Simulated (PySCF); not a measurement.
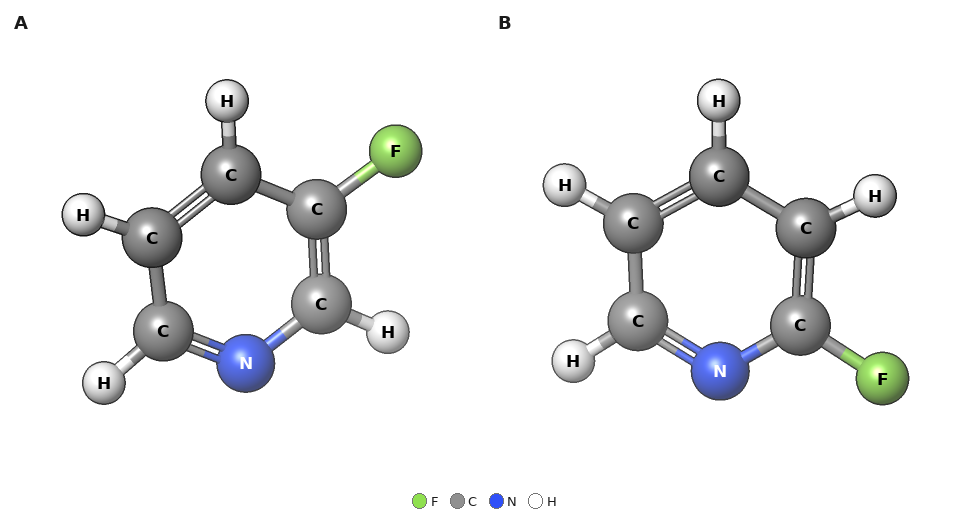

Distant atoms are faded towards the background colour. Computed geometry: GFN2-xTB optimisation. No frequency run is at hand to confirm it as a minimum.

> Are A and B the same structure? If not, how do they differ?

No. They are constitutional isomers of C5H4FN: A is Fc1cccnc1, B is Fc1ccccn1

Of two timed runs behind this (inputs of 11 atoms), the shorter took 13 s of wall time and the longer 22 s, on one thread (processor not recorded).
